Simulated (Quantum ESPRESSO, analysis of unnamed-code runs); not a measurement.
# BAs (F-43m):O_As (+1), modes by finite differences (Quantum ESPRESSO)

Aim: the highest vibrational modes at O_As in BAs (F-43m), charge +1, from forces under small displacements. Model: a cell of 64 host atoms with 1 As taken out and 1 O put in.

Main program and level: Quantum ESPRESSO 7.5; Quantum ESPRESSO plane-wave DFT, PBE, GBRV 1.5 PBE potentials; relaxation and finite-displacement force constants of a defect supercell.

### Step 1. Starting point

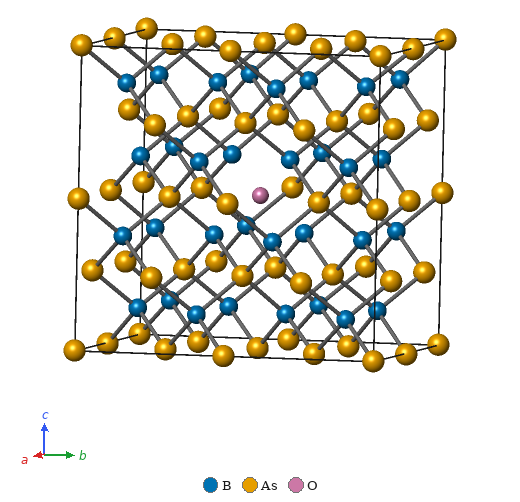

Start, viewed slightly off an axis; boron blue, arsenic orange, oxygen pink. Bonds to atoms that aren't drawn are left out. Some periodic images of atoms are drawn too.

The cell holds 64 atoms: 32 B, 31 As and 1 O. Cell: a = 9.639 Å, b = 9.639 Å, c = 9.639 Å, α = 90.0°, β = 90.0°, γ = 90.0°. It derives from BAs. Nearest the centre at fractional (0.375, 0.375, 0.375): O8 at 0.01 Å, B12 at 2.08 Å, B57 at 2.08 Å, B34 at 2.08 Å, B19 at 2.08 Å, As15 at 3.40 Å, As23 at 3.40 Å, As21 at 3.41 Å. The cell carries charge +1.

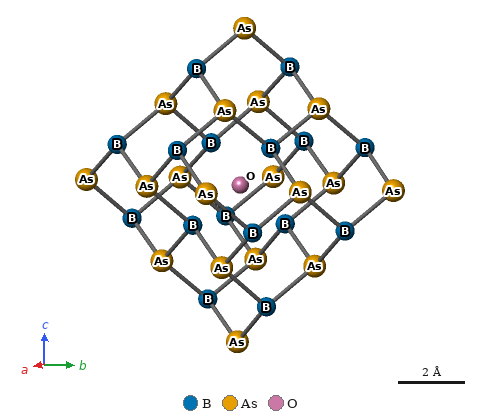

The atoms within 5 Å of the centre.

The host's cell was relaxed beforehand at this level; the supercell's shortest repeat is 9.6 Å, and it is sampled at the zone centre.

### Step 2. Relaxation

Harmonic modes want a structure without forces; the start is slightly displaced and has no symmetry.

File pw.in:

```
&CONTROL
  calculation = 'relax'
  prefix = 'pwscf'
  outdir = './tmp'
  pseudo_dir = './pseudo'
  tprnfor = .true.
  disk_io = 'low'
  nstep = 90
  forc_conv_thr = 0.00047
  etot_conv_thr = 0.0001
/
&SYSTEM
  ibrav = 0
  nat = 64
  ntyp = 3
  ecutwfc = 45
  ecutrho = 360
  nbnd = 136
  occupations = 'smearing'
  smearing = 'fd'
  degauss = 0.00073499
  tot_charge = 1
  nosym = .true.
/
&ELECTRONS
  conv_thr = 6d-08
  electron_maxstep = 100
  mixing_beta = 0.5
/
&IONS
  ion_dynamics = 'bfgs'
/
ATOMIC_SPECIES
B     10.8100 b_pbe_v1.4.uspp.F.UPF
As    74.9216 as_pbe_v1.uspp.F.UPF
O     15.9990 o_pbe_v1.2.uspp.F.UPF
CELL_PARAMETERS angstrom
   9.6390034039    0.0000000000    0.0000000000
   0.0000000000    0.0000000000   -9.6390034039
   0.0000000000    9.6390034039    0.0000000000
ATOMIC_POSITIONS crystal
B     -0.0012479476    0.0003864948   -0.0020609376
B      0.0006542874    0.2498292774    0.2517678900
B      0.2491399827   -0.0011651813    0.2487787425
B      0.2525440126    0.2519192783    0.0004244766
As     0.1235087693    0.1246842789    0.3774899137
As     0.1223044908    0.3768101861    0.1248697539
As     0.3740207160    0.1261100422    0.1242405763
O      0.3758611551    0.3759172596    0.3749018270
B      0.0006374692    0.0025568360    0.5012914021
B     -0.0003995176    0.2502694603    0.7484737831
B      0.2479934356    0.0000589569    0.7500321979
B      0.2495263964    0.2506165425    0.4983692404
As     0.1233016985    0.1246501935    0.8728910547
As     0.1232736546    0.3738848624    0.6268211884
As     0.3718910427    0.1267144666    0.6254234808
As     0.3750514429    0.3780943497    0.8750678991
B     -0.0003632469    0.4985029564   -0.0003980547
B     -0.0018385409    0.7517101967    0.2511485242
B      0.2494844526    0.4977455170    0.2486920746
B      0.2508842404    0.7490010642    0.0037842074
As     0.1263149587    0.6259439952    0.3763082518
As     0.1248910233    0.8756171034    0.1271014447
As     0.3752938056    0.6240519510    0.1249669725
As     0.3744321372    0.8746228115    0.3747628979
B      0.0001603223    0.4986060026    0.4986539489
B     -0.0020206672    0.7519957848    0.7481308510
B      0.2515047805    0.5015111049    0.7494388294
B      0.2482321491    0.7516415193    0.5006553548
As     0.1230204205    0.6268622896    0.8759554822
As     0.1244982290    0.8756930209    0.6249894778
As     0.3749158202    0.6258043790    0.6270833692
As     0.3730402946    0.8753186524    0.8721416977
B      0.4994518256    0.0007224470    0.0004125285
B      0.4992551536    0.2508088385    0.2488775047
B      0.7502493412   -0.0001563053    0.2494081037
B      0.7529585847    0.2524526755    0.0007455929
As     0.6276976797    0.1264650062    0.3755412547
As     0.6264115292    0.3759573892    0.1250274753
As     0.8740141477    0.1249251183    0.1234540438
As     0.8766632685    0.3743451230    0.3744941612
B      0.5029188381   -0.0004007504    0.4981098814
B      0.4995231298    0.2515964003    0.7483516095
B      0.7499762136    0.0008272481    0.7506751685
B      0.7500846413    0.2495384981    0.5011238848
As     0.6263518050    0.1242405766    0.8757180135
As     0.6278425668    0.3747985199    0.6259697660
As     0.8761047986    0.1255255286    0.6235696804
As     0.8762343924    0.3725904744    0.8759816161
B      0.5000162979    0.4969697382   -0.0022756416
B      0.5017007352    0.7478589742    0.2483524167
B      0.7500504245    0.5006541453    0.2471772049
B      0.7492080553    0.7512325995    0.0024756421
As     0.6246053264    0.6255897489    0.3745693111
As     0.6235775385    0.8733243009    0.1253409381
As     0.8759710200    0.6267893174    0.1235566468
As     0.8751851440    0.8759806496    0.3739004359
B      0.4973860971    0.4985735779    0.5030353111
B      0.4984844273    0.7479108518    0.7514133364
B      0.7462814309    0.5006037552    0.7491457445
B      0.7510087990    0.7503585921    0.4998109782
As     0.6249091638    0.6216386870    0.8778841037
As     0.6241832769    0.8708099094    0.6235586000
As     0.8734753435    0.6249430727    0.6241076847
As     0.8757520169    0.8743915701    0.8766013619
K_POINTS gamma
```

The run is started by

```sh
$ OMP_NUM_THREADS=1 mpirun -n 4 pw.x -in pw.in > pw.out
```

The program printed:

```text
[shortened: banners, details of potentials and solvers, and blank lines are left out]
     gamma-point specific algorithms are used
     bravais-lattice index     =            0
     lattice parameter (alat)  =      18.2151  a.u.
     unit-cell volume          =    6043.5623 (a.u.)^3
     number of atoms/cell      =           64
     number of atomic types    =            3
     number of electrons       =       256.00
     number of Kohn-Sham states=          136
     kinetic-energy cutoff     =      45.0000  Ry
     charge density cutoff     =     360.0000  Ry
     scf convergence threshold =      6.0E-08
     mixing beta               =       0.5000
     number of iterations used =            8  plain     mixing
     energy convergence thresh.=      1.0E-04
     force convergence thresh. =      4.7E-04
     Exchange-correlation= SLA  PW   PBE  PBE
                           (   1   4   3   4   0   0   0)
     nstep                     =           90
     crystal axes: (cart. coord. in units of alat)
               a(1) = (   1.000000   0.000000   0.000000 )
               a(2) = (   0.000000   0.000000  -1.000000 )
               a(3) = (   0.000000   1.000000   0.000000 )
     PseudoPot. # 1 for B  read from file:
     b_pbe_v1.4.uspp.F.UPF
     Pseudo is Ultrasoft + core correction, Zval =  3.0
     PseudoPot. # 2 for As read from file:
     as_pbe_v1.uspp.F.UPF
     Pseudo is Ultrasoft + core correction, Zval =  5.0
[...]
PseudoPot. # 3 for O  read from file:
     o_pbe_v1.2.uspp.F.UPF
     Pseudo is Ultrasoft + core correction, Zval =  6.0
[...]
atomic species   valence    mass     pseudopotential
     B                 3.00    10.81000     B ( 1.00)
     As                5.00    74.92160     As( 1.00)
     O                 6.00    15.99900     O ( 1.00)
     No symmetry found
     site n.     atom                  positions (alat units)
         1        B      tau(   1) = (  -0.0012479  -0.0020609  -0.0003865  )
         2        B      tau(   2) = (   0.0006543   0.2517679  -0.2498293  )
         3        B      tau(   3) = (   0.2491400   0.2487787   0.0011652  )
         4        B      tau(   4) = (   0.2525440   0.0004245  -0.2519193  )
[...]
number of k points=     1  Fermi-Dirac smearing, width (Ry)=  0.0007
                       cart. coord. in units 2pi/alat
        k(    1) = (   0.0000000   0.0000000   0.0000000), wk =   2.0000000
     Dense  grid:   348254 G-vectors     FFT dimensions: ( 120, 120, 120)
     Smooth grid:   123017 G-vectors     FFT dimensions: (  80,  80,  80)
     starting charge     256.9833, renormalised to     256.0000
     Self-consistent Calculation
     iteration #  1     ecut=    45.00 Ry     beta= 0.50
     total energy              =   -1484.44800551 Ry
     estimated scf accuracy    <       4.38893669 Ry
     iteration #  2     ecut=    45.00 Ry     beta= 0.50
     total energy              =   -1484.98131843 Ry
     estimated scf accuracy    <       0.70423588 Ry
     iteration #  3     ecut=    45.00 Ry     beta= 0.50
     total energy              =   -1485.14435748 Ry
     estimated scf accuracy    <       0.66162180 Ry
[...]
estimated scf accuracy    <       0.00159358 Ry
     iteration #  9     ecut=    45.00 Ry     beta= 0.50
     total energy              =   -1485.21989894 Ry
     estimated scf accuracy    <       0.00219841 Ry
     iteration # 10     ecut=    45.00 Ry     beta= 0.50
     total energy              =   -1485.21979837 Ry
     estimated scf accuracy    <       0.00127617 Ry
[... 598 further cycles ...]
     iteration #  9     ecut=    45.00 Ry     beta= 0.50
     End of self-consistent calculation
          k = 0.0000 0.0000 0.0000 ( 15516 PWs)   bands (ev):
   -12.7751  -6.9542  -5.7780  -5.7250  -5.7147  -5.6853  -5.6435  -5.4266
    -4.6830  -4.6420  -4.6377  -4.5990  -4.5816  -4.5741  -4.5602  -4.5578
    -4.5407  -4.5188  -4.3941  -4.3138  -4.2816  -4.2580  -4.1889  -3.4438
    -3.0394  -2.9486  -2.9085  -2.8836  -2.8570  -2.7891  -2.7742  -2.7437
[...]
the Fermi energy is     8.2380 ev
!    total energy              =   -1485.38317211 Ry
     estimated scf accuracy    <          7.9E-11 Ry
     smearing contrib. (-TS)   =      -0.00000000 Ry
     internal energy E=F+TS    =   -1485.38317211 Ry
     The total energy is F=E-TS. E is the sum of the following terms:
     one-electron contribution =     170.06116892 Ry
     hartree contribution      =      57.25422301 Ry
     xc contribution           =   -1081.16960704 Ry
     ewald contribution        =    -631.52895700 Ry
     convergence has been achieved in   9 iterations
     Forces acting on atoms (cartesian axes, Ry/au):
     atom    1 type  1   force =    -0.00013552   -0.00007540    0.00000603
     atom    2 type  1   force =    -0.00020463    0.00015168    0.00000486
     atom    3 type  1   force =    -0.00002178   -0.00022328    0.00012788
     atom    4 type  1   force =     0.00022398    0.00000612    0.00001064
[...]
Total force =     0.002742     Total SCF correction =     0.000017
     Energy error            =      1.6E-05 Ry
     Gradient error          =      5.7E-04 Ry/Bohr
     number of scf cycles    =  63
     number of bfgs steps    =  62
     energy             old  =   -1485.3831564145 Ry
     energy             new  =   -1485.3831721115 Ry
     CASE: energy            _new < energy            _old
     new trust radius        =       0.0022247161 bohr
     new conv_thr            =       0.0000000006 Ry
ATOMIC_POSITIONS (crystal)
B                0.0024138433       -0.0007844030       -0.0008822868
B               -0.0024326877        0.2476352927        0.2473079895
B                0.2506432255       -0.0001579109        0.2501324322
B                0.2505973207        0.2503057953       -0.0003137495
[...]
Self-consistent Calculation
     iteration #  1     ecut=    45.00 Ry     beta= 0.50
     total energy              =   -1485.38318192 Ry
     estimated scf accuracy    <       0.00000296 Ry
     iteration #  2     ecut=    45.00 Ry     beta= 0.50
     total energy              =   -1485.38318177 Ry
     estimated scf accuracy    <       0.00000398 Ry
     iteration #  3     ecut=    45.00 Ry     beta= 0.50
     total energy              =   -1485.38318244 Ry
     estimated scf accuracy    <       0.00000128 Ry
[...]
estimated scf accuracy    <          9.2E-09 Ry
     iteration #  7     ecut=    45.00 Ry     beta= 0.50
     total energy              =   -1485.38318262 Ry
     estimated scf accuracy    <          1.8E-09 Ry
     iteration #  8     ecut=    45.00 Ry     beta= 0.50
     total energy              =   -1485.38318262 Ry
     estimated scf accuracy    <          6.4E-10 Ry
     iteration #  9     ecut=    45.00 Ry     beta= 0.50
     End of self-consistent calculation
          k = 0.0000 0.0000 0.0000 ( 15516 PWs)   bands (ev):
   -12.7738  -6.9543  -5.7785  -5.7251  -5.7144  -5.6859  -5.6432  -5.4263
    -4.6829  -4.6417  -4.6387  -4.5991  -4.5816  -4.5745  -4.5596  -4.5581
    -4.5411  -4.5183  -4.3940  -4.3136  -4.2814  -4.2578  -4.1893  -3.4439
    -3.0391  -2.9489  -2.9082  -2.8840  -2.8568  -2.7894  -2.7740  -2.7436
[...]
the Fermi energy is     8.2376 ev
!    total energy              =   -1485.38318262 Ry
     estimated scf accuracy    <          6.1E-11 Ry
     smearing contrib. (-TS)   =      -0.00000000 Ry
     internal energy E=F+TS    =   -1485.38318262 Ry
     The total energy is F=E-TS. E is the sum of the following terms:
     one-electron contribution =     170.05886750 Ry
     hartree contribution      =      57.25572543 Ry
     xc contribution           =   -1081.17010173 Ry
     ewald contribution        =    -631.52767382 Ry
     convergence has been achieved in   9 iterations
     Forces acting on atoms (cartesian axes, Ry/au):
     atom    1 type  1   force =    -0.00011848   -0.00013394   -0.00002874
     atom    2 type  1   force =    -0.00007016    0.00015051   -0.00008221
     atom    3 type  1   force =    -0.00002565   -0.00014167   -0.00001267
     atom    4 type  1   force =     0.00004103    0.00001983    0.00005762
[...]
Total force =     0.002206     Total SCF correction =     0.000015
     Energy error            =      1.1E-05 Ry
     Gradient error          =      4.1E-04 Ry/Bohr
     bfgs converged in  64 scf cycles and  63 bfgs steps
     (criteria: energy <  1.0E-04 Ry, force <  4.7E-04 Ry/Bohr)
     End of BFGS Geometry Optimization
     Final energy             =   -1485.3831826160 Ry
Begin final coordinates
ATOMIC_POSITIONS (crystal)
B                0.0024138433       -0.0007844030       -0.0008822868
B               -0.0024326877        0.2476352927        0.2473079895
B                0.2506432255       -0.0001579109        0.2501324322
B                0.2505973207        0.2503057953       -0.0003137495
[...]
End final coordinates
   JOB DONE.
```

It took 38 min on 4 MPI ranks of Arm Neoverse V1, shared host; peak memory 2 GiB; 2.5 h of CPU time.

The steps of the relaxation (22 of 64):

| step | energy less that of the first step (eV) |
| --- | --- |
| 0 | 0.0000 |
| 3 | -0.6565 |
| 6 | -0.7895 |
| 9 | -0.8003 |
| 12 | -0.8077 |
| 15 | -0.8239 |
| 18 | -0.8302 |
| 21 | -0.8533 |
| 24 | -0.9423 |
| 27 | -1.1738 |
| 30 | -1.7696 |
| 33 | -2.0874 |
| 36 | -2.1716 |
| 39 | -2.1951 |
| 42 | -2.1999 |
| 45 | -2.2020 |
| 48 | -2.2039 |
| 51 | -2.2062 |
| 54 | -2.2120 |
| 57 | -2.2203 |
| 60 | -2.2230 |
| 63 | -2.2237 |

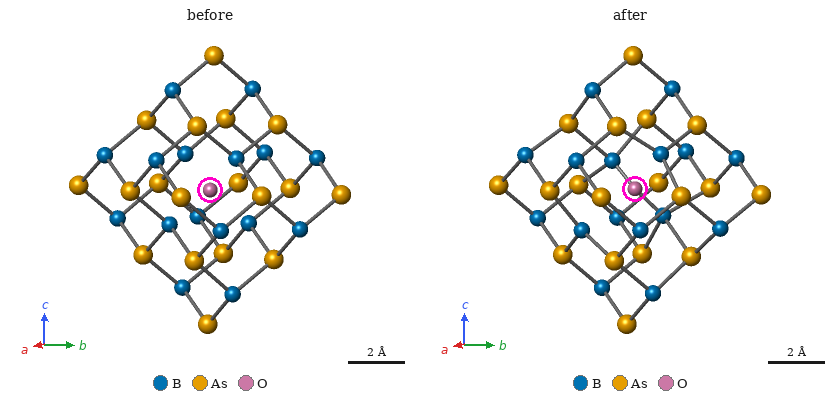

Before and after: the atoms that start within 5 Å of the centre. O8, which moves most, is ringed if it is among them.

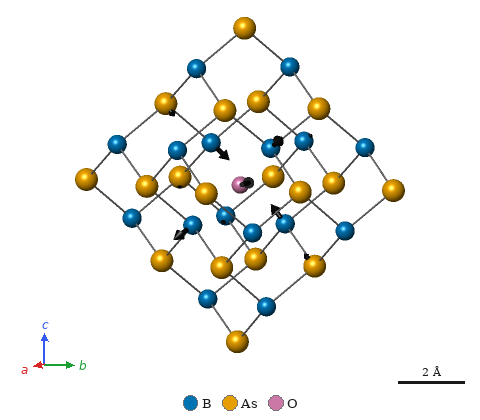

Displacements in the relaxation near the centre, exaggerated; the longest in the cell stands for 0.83 Å.

The atoms that moved most (Å):

| atom | dx | dy | dz | length |
| --- | --- | --- | --- | --- |
| O8 | -0.834 | 0.000 | 0.004 | 0.834 |
| B57 | 0.267 | 0.182 | -0.225 | 0.394 |
| B34 | 0.249 | -0.201 | 0.220 | 0.388 |
| B19 | -0.073 | 0.262 | 0.226 | 0.353 |
| B12 | -0.071 | -0.238 | -0.250 | 0.352 |
| As15 | 0.046 | -0.109 | -0.091 | 0.149 |
| As23 | 0.011 | 0.105 | 0.094 | 0.141 |
| B11 | 0.041 | -0.053 | -0.053 | 0.085 |

First to last step the energy falls by 2.224 eV; the largest move, 0.83 Å, is that of O8.

[end of part 1 of 2]

[Logs are printed without paths, hosts, clocks, repeated set-up lines and the standing remarks that a program may print on its own settings, such as how far it seeks lower states.]

[Hosts, paths, dates, database ids (printed as entryN), source tags and the programs' standing remarks are cut or masked in the printed files.]
